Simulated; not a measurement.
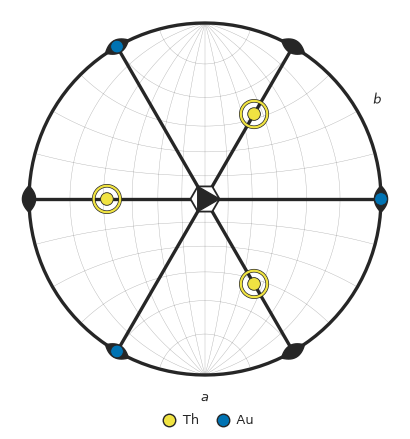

Crystal: ThAu₂, the end point of a relaxation at fixed volume with DFT LDA, scalar-relativistic, plane waves, PAW. Directions from one gold atom at (1/3, 2/3, 1/2) to its bonded neighbours, in stereographic projection down c (filled: above the plane of the page or in it, open: below). All values are computed from the atomic coordinates in the standard setting (tolerance 0.002 Å).

Neighbours are counted up to 3.60 Å for Th, 3.06 Å for Au. The symmetry elements of the site are drawn in: heavy lines are mirror planes (a heavy rim: a mirror in the plane of the page); lens, triangle, square and hexagon are 2-, 3-, 4- and 6-fold axes, a lens in an open square is −4, a triangle in an open hexagon −6; thin dashed diameters join the ends of axes that lie in the page; a small open circle marks inversion.

```
Th Au
1.0
     4.73216    0.00000    0.00000
    -2.36608    4.09817    0.00000
     0.00000    0.00000    3.37990
Th Au
1 2
Cartesian
  0.0000 0.0000 0.0000
  0.0000 2.7321 1.6900
  2.3661 1.3661 1.6900
```

**How many neighbours are there, and at what angles?**

9: 3 Au at 2.73 Å, 6 Th at 3.21 Å. Angles between bonds: 63° (3×), 65° (12×), 95° (6×), 120° (3×), 130° (6×), 148° (6×).

**What is the site's symmetry in the crystal?**

Point group -6m2 (D3h), order 12: one −6 axis, three twofold axes, four mirror planes. In P6/mmm, No. 191 this is Wyckoff position 2d.

Cost: the LDA fixed-volume relaxation behind this (3 atoms in its input) took 13 s on 4 threads of Arm Neoverse N1, with a peak memory of 0.51 GiB. The command was `dft run input.yaml --threads 4 --pin off --max-ram 4096MiB --backend cpu --events-out ev --progress --plain --runs-dir out`. The host was shared, and the program was a development build.
